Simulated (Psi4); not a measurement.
**Single-point calculation, with input and output: CH6FSi2**

The run: single-point calculation of CH6FSi2, multiplicity 2. Method and program: PBE/def2-SVP, UKS, dispersion D3(BJ) (Psi4 1.11).

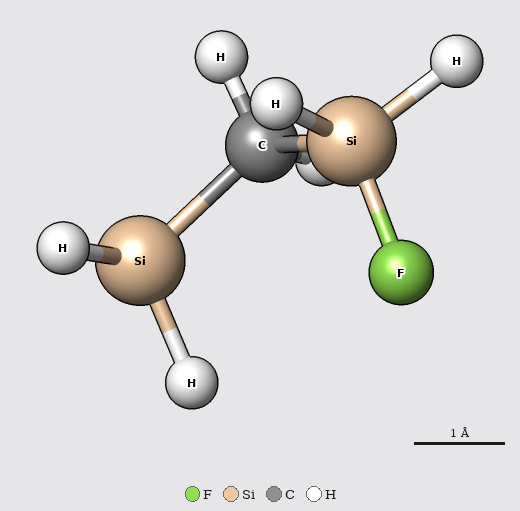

**Figure 1.** The structure (ball-and-stick view, seen at a tilt). Bond lengths as drawn: C–H 1.10 Å, C–Si 1.85 to 1.88 Å, F–Si 1.60 Å and H–Si 1.48 to 1.49 Å.

### Summary

| quantity | value |
| --- | --- |
| outcome | converged |
| total energy | −719.803970 hartree |
| dispersion energy | −0.008259 hartree |
| basis functions | 94 |
| ⟨S²⟩ | 0.752 |
| dipole moment | 1.77 D |
| hardware | 1 thread of Intel Xeon @ 2.90GHz (Ice Lake), 64 GiB of memory available, shared host |
| wall time | 12 s |
| peak memory | 0.72 GiB |

### Input file (run.py)
```python
import psi4

psi4.set_memory('1600 MB')
psi4.set_num_threads(1)
psi4.set_output_file('psi4.out', False)

m = psi4.geometry("""
0 2
F     -3.07855283     3.15092934     0.38172468
Si    -0.13076905     2.83156563     1.00986964
C      0.65989236    -0.57806722     1.14422917
Si    -0.29706495    -2.46968307    -1.70018659
H      1.31146993     4.10618590    -1.02990074
H      0.33202488     4.11487864     3.46084442
H      2.71572541    -0.72792250     1.36551610
H     -0.19142926    -1.41937329     2.83251049
H     -3.09234783    -2.62369575    -1.88160030
H      0.69900969    -1.25799068    -4.03286452
units au
symmetry c1
""")

psi4.set_options(dict(reference='uks'))

result, w = psi4.energy('pbe-d3(bj)/def2-SVP', return_wfn=True)
print(f'total energy {result:.8f} hartree = {result * 27.211386:.5f} eV')
for k, v in sorted(psi4.core.scalar_variables().items()):
    print(f'{k:45s} {v:18.10f}')
```

Launched with:
```bash
python run.py
```

### Output
```
Psi4 1.11 release

   => Loading Basis Set <=

    Name: DEF2-SVP
    Role: ORBITAL
    Keyword: BASIS

   => PBE-D3(BJ): Empirical Dispersion <=

        s6 =       1.000000
        s8 =       0.787500
        a1 =       0.428900
        a2 =       4.440700

         ---------------------------------------------------------
                                   SCF
                              UKS Reference
                        1 Threads,   1525 MiB Core
         ---------------------------------------------------------

  ==> Geometry <==

    Molecular point group: c1
    Full point group: C1

    Geometry (in Bohr), charge = 0, multiplicity = 2:

       Center              X                  Y                   Z               Mass
    ------------   -----------------  -----------------  -----------------  -----------------
         F           -2.425321213800     2.449209195957     0.356024898442    18.998403162730
         SI           0.522462566200     2.129845485957     0.984169858442    27.976926534650
         C            1.313123976200    -1.279787364043     1.118529388442    12.000000000000
         SI           0.356166666200    -3.171403214043    -1.725886371558    27.976926534650
         H            1.964701546200     3.404465755957    -1.055600521558     1.007825032230
         H            0.985256496200     3.413158495957     3.435144638442     1.007825032230
         H            3.368957026200    -1.429642644043     1.339816318442     1.007825032230
         H            0.461802356200    -2.121093434043     2.806810708442     1.007825032230
         H           -2.439116213800    -3.325415894043    -1.907300081558     1.007825032230
         H            1.352241306200    -1.959710824043    -4.058564301558     1.007825032230

  Running in c1 symmetry.

  Rotational constants: A =      0.27776  B =      0.07994  C =      0.06827 [cm^-1]
  Rotational constants: A =   8326.89974  B =   2396.47253  C =   2046.59527 [MHz]
  Nuclear repulsion =  213.555630620408976

  Charge       = 0
  Multiplicity = 2
  Electrons    = 49
  Nalpha       = 25
  Nbeta        = 24

  ==> Algorithm <==

  SCF Algorithm Type is DF.
  DIIS enabled.
  MOM disabled.
  Fractional occupation disabled.
  Guess Type is SAD.
  Energy threshold   = 1.00e-06
  Density threshold  = 1.00e-06
  Integral threshold = 1.00e-12

  ==> Primary Basis <==

  Basis Set: DEF2-SVP
    Blend: DEF2-SVP
    Number of shells: 46
    Number of basis functions: 94
    Number of Cartesian functions: 98
    Spherical Harmonics?: true
    Max angular momentum: 2

  ==> DFT Potential <==

   => LibXC <=

    Version 7.1.2

   => Composite Functional: PBE-D3BJ2B <=

    PBE GGA Exchange-Correlation Functional

    Deriv               =              1
    GGA                 =           TRUE
    Meta                =          FALSE

    Exchange Hybrid     =          FALSE
    MP2 Hybrid          =          FALSE

   => Exchange Functionals <=

    1.0000     XC_GGA_X_PBE

   => Correlation Functionals <=

    1.0000     XC_GGA_C_PBE

   => LibXC Density Thresholds  <==

    XC_GGA_C_PBE:  1.00E-12
    XC_GGA_X_PBE:  1.00E-15

   => Molecular Quadrature <=

    Radial Scheme          =       TREUTLER
    Pruning Scheme         =           NONE
    Nuclear Scheme         =       TREUTLER

    Blocking Scheme        =         OCTREE
    BS radius alpha        =              1
    Pruning alpha          =              1
    Radial Points          =             75
    Spherical Points       =            302
    Total Points           =         214750
    Total Blocks           =           1654
    Max Points             =            256
    Max Functions          =             93
    Weights Tolerance      =       1.00E-15

   => Loading Basis Set <=

    Name: (DEF2-SVP AUX)
    Role: JKFIT
    Keyword: DF_BASIS_SCF

  ==> Integral Setup <==

  DFHelper Memory: AOs need 0.037 GiB; user supplied 0.665 GiB.
  SCF_SUBTYPE=INCORE selected. In-core MEM_DF algorithm will be used.
  Using in-core AOs.

  ==> MemDFJK: Density-Fitted J/K Matrices <==

    J tasked:                   Yes
    K tasked:                    No
    wK tasked:                   No
    Memory [MiB]:               681
    Algorithm:                 Core
    Schwarz Cutoff:           1E-12
    Mask sparsity (%):       2.3314
    Fitting Condition:        1E-10

   => Auxiliary Basis Set <=

  Basis Set: (DEF2-SVP AUX)
    Blend: DEF2-UNIVERSAL-JKFIT
    Number of shells: 162
    Number of basis functions: 516
    Number of Cartesian functions: 612
    Spherical Harmonics?: true
    Max angular momentum: 4

  Cached 100.0% of DFT collocation blocks in 0.452 [GiB].

  Minimum eigenvalue in the overlap matrix is 9.1992925712E-03.
  Reciprocal condition number of the overlap matrix is 1.6867090817E-03.
    Using symmetric orthogonalization.

  ==> Pre-Iterations <==

  SCF Guess: Superposition of Atomic Densities via on-the-fly atomic UHF (no occupation information).

   -------------------------
    Irrep   Nso     Nmo
   -------------------------
     A         94      94
   -------------------------
    Total      94      94
   -------------------------

  ==> Iterations <==

                           Total Energy        Delta E     RMS |[F,P]|

   @DF-UKS iter SAD:  -719.35752021853762   -7.19358e+02   0.00000e+00
   @DF-UKS iter   1:  -719.44227731734668   -8.47571e-02   8.81447e-03 ADIIS/DIIS
   @DF-UKS iter   2:  -718.72511486625706    7.17162e-01   1.35098e-02 ADIIS/DIIS
   @DF-UKS iter   3:  -719.79070111925603   -1.06559e+00   1.29962e-03 ADIIS/DIIS
   @DF-UKS iter   4:  -719.80205238664666   -1.13513e-02   5.27964e-04 ADIIS/DIIS
   @DF-UKS iter   5:  -719.80371380754082   -1.66142e-03   2.46791e-04 ADIIS/DIIS
   @DF-UKS iter   6:  -719.80394484727663   -2.31040e-04   8.36242e-05 DIIS
   @DF-UKS iter   7:  -719.80396882590901   -2.39786e-05   1.58885e-05 DIIS
   @DF-UKS iter   8:  -719.80397027933566   -1.45343e-06   3.31086e-06 DIIS
   @DF-UKS iter   9:  -719.80397035195381   -7.26181e-08   9.48052e-07 DIIS
  Energy and wave function converged.

  ==> Post-Iterations <==

   Electrons on quadrature grid:
      Nalpha   =   25.0000264103 ; deviation = 2.641e-05
      Nbeta    =   24.0000191290 ; deviation = 1.913e-05
      Ntotal   =   49.0000455393 ; deviation = 4.554e-05

   @Spin Contamination Metric:   1.921474887E-03
   @S^2 Expected:                7.500000000E-01
   @S^2 Observed:                7.519214749E-01
   @S   Expected:                5.000000000E-01
   @S   Observed:                5.000000000E-01

    Orbital Energies [Eh]
    ---------------------

    Alpha Occupied:

       1A    -65.439049     2A    -65.407161     3A    -24.243897
       4A     -9.900950     5A     -5.089507     6A     -5.062867
       7A     -3.506798     8A     -3.502685     9A     -3.502423
      10A     -3.480393    11A     -3.476026    12A     -3.475727
      13A     -1.053515    14A     -0.650144    15A     -0.487773
      16A     -0.464488    17A     -0.405301    18A     -0.382327
      19A     -0.379657    20A     -0.368280    21A     -0.317916
      22A     -0.306118    23A     -0.296281    24A     -0.285393
      25A     -0.183361

    Alpha Virtual:

      26A     -0.004062    27A      0.004142    28A      0.034361
      29A      0.045650    30A      0.060875    31A      0.065938
      32A      0.073911    33A      0.090529    34A      0.097913
      35A      0.186493    36A      0.206310    37A      0.267550
      38A      0.293395    39A      0.304064    40A      0.321475
      41A      0.337255    42A      0.371988    43A      0.378160
      44A      0.425439    45A      0.438813    46A      0.463846
      47A      0.488077    48A      0.498884    49A      0.501455
      50A      0.538205    51A      0.546715    52A      0.581530
      53A      0.599675    54A      0.623556    55A      0.634844
      56A      0.768090    57A      0.799220    58A      0.810815
      59A      0.822286    60A      0.844389    61A      0.848939
      62A      0.883732    63A      1.166181    64A      1.199528
      65A      1.205552    66A      1.246485    67A      1.355622
      68A      1.389488    69A      1.472329    70A      1.485905
      71A      1.508415    72A      1.520872    73A      1.551614
      74A      1.611861    75A      1.636645    76A      1.651760
      77A      1.734193    78A      1.813335    79A      1.844556
      80A      1.885101    81A      1.963764    82A      2.001656
      83A      2.099739    84A      2.109992    85A      2.154588
      86A      2.173812    87A      2.310295    88A      2.668524
      89A      2.839106    90A      2.985018    91A      2.988706
      92A      3.070718    93A      3.071838    94A      3.442106

    Beta Occupied:

       1A    -65.438878     2A    -65.404534     3A    -24.243893
       4A     -9.900487     5A     -5.089287     6A     -5.059457
       7A     -3.506547     8A     -3.502330     9A     -3.502242
      10A     -3.473659    11A     -3.473350    12A     -3.472818
      13A     -1.053492    14A     -0.647400    15A     -0.484847
      16A     -0.452071    17A     -0.404370    18A     -0.381147
      19A     -0.377755    20A     -0.367784    21A     -0.314922
      22A     -0.299827    23A     -0.292158    24A     -0.283128

    Beta Virtual:

      25A     -0.120171    26A      0.001577    27A      0.013196
      28A      0.054002    29A      0.055828    30A      0.067365
      31A      0.068878    32A      0.080906    33A      0.095797
      34A      0.100155    35A      0.195771    36A      0.216640
      37A      0.272925    38A      0.307092    39A      0.311380
      40A      0.329529    41A      0.360138    42A      0.382713
      43A      0.394263    44A      0.432543    45A      0.441994
      46A      0.477959    47A      0.497037    48A      0.519826
      49A      0.522565    50A      0.541645    51A      0.559480
      52A      0.593572    53A      0.601097    54A      0.635938
      55A      0.646635    56A      0.769992    57A      0.803383
      58A      0.814428    59A      0.831305    60A      0.848397
      61A      0.862337    62A      0.891207    63A      1.167001
      64A      1.199994    65A      1.205934    66A      1.247597
      67A      1.359156    68A      1.397029    69A      1.473871
      70A      1.489150    71A      1.513357    72A      1.523749
      73A      1.557880    74A      1.613604    75A      1.642646
      76A      1.655337    77A      1.734887    78A      1.815323
      79A      1.845599    80A      1.888853    81A      1.968136
      82A      2.005461    83A      2.102903    84A      2.115195
      85A      2.158634    86A      2.177315    87A      2.311230
      88A      2.669872    89A      2.839870    90A      2.985068
      91A      2.988758    92A      3.070831    93A      3.071894
      94A      3.442252

    Final Occupation by Irrep:
              A
    DOCC [    24 ]
    SOCC [     1 ]
    NA   [    25 ]
    NB   [    24 ]

  @DF-UKS Final Energy:  -719.80397035195381

   => Energetics <=

    Nuclear Repulsion Energy =            213.5556306204089765
    One-Electron Energy =               -1421.3564814977589776
    Two-Electron Energy =                 547.5024677294823050
    DFT Exchange-Correlation Energy =     -59.4973280400899398
    Empirical Dispersion Energy =          -0.0082591639960805
    VV10 Nonlocal Energy =                  0.0000000000000000
    Total Energy =                       -719.8039703519538079

  UHF NO Occupations:
  HONO-2 :   23  A 1.9997853
  HONO-1 :   24  A 1.9994959
  HONO-0 :   25  A 1.0000000
  LUNO+0 :   26  A 0.0005041
  LUNO+1 :   27  A 0.0002147
  LUNO+2 :   28  A 0.0001996
  LUNO+3 :   29  A 0.0000355

Computation Completed

Properties will be evaluated at   0.000000,   0.000000,   0.000000 [a0]

Properties computed using the SCF density matrix

 Multipole Moments:

 ------------------------------------------------------------------------------------
     Multipole            Electronic (a.u.)      Nuclear  (a.u.)        Total (a.u.)
 ------------------------------------------------------------------------------------

 L = 1.  Multiply by 2.5417464519 to convert [e a0] to [Debye]
 Dipole X            :         -3.4880320            4.0455047            0.5574727
 Dipole Y            :          2.0105721           -2.2358882           -0.2253161
 Dipole Z            :          0.2609265            0.0916760            0.3526025
 Magnitude           :                                                    0.6970450

 ------------------------------------------------------------------------------------

	total time  =         11 seconds =       0.18 minutes
```

### Standard output
```
total energy -719.80397035 hartree = -19586.86368 eV
CURRENT ENERGY                                   -719.8039703520
CURRENT REFERENCE ENERGY                         -719.8039703520
DD SOLVATION ENERGY                                 0.0000000000
DFT FUNCTIONAL TOTAL ENERGY                      -719.7957111880
DFT TOTAL ENERGY                                 -719.8039703520
DFT VV10 ENERGY                                     0.0000000000
DFT XC ENERGY                                     -59.4973280401
DISPERSION CORRECTION ENERGY                       -0.0082591640
GRID ELECTRONS ALPHA                               25.0000264103
GRID ELECTRONS BETA                                24.0000191290
GRID ELECTRONS TOTAL                               49.0000455393
NUCLEAR REPULSION ENERGY                          213.5556306204
ONE-ELECTRON ENERGY                             -1421.3564814978
PBE-D3(BJ) DISPERSION CORRECTION ENERGY            -0.0082591640
PCM POLARIZATION ENERGY                             0.0000000000
PE ENERGY                                           0.0000000000
SCF ITERATION ENERGY                             -719.8039703520
SCF ITERATIONS                                      9.0000000000
SCF TOTAL ENERGY                                 -719.8039703520
TWO-ELECTRON ENERGY                               547.5024677295
XC GRID RADIAL POINTS                              75.0000000000
XC GRID SPHERICAL POINTS                          302.0000000000
XC GRID TOTAL POINTS                           214750.0000000000
```
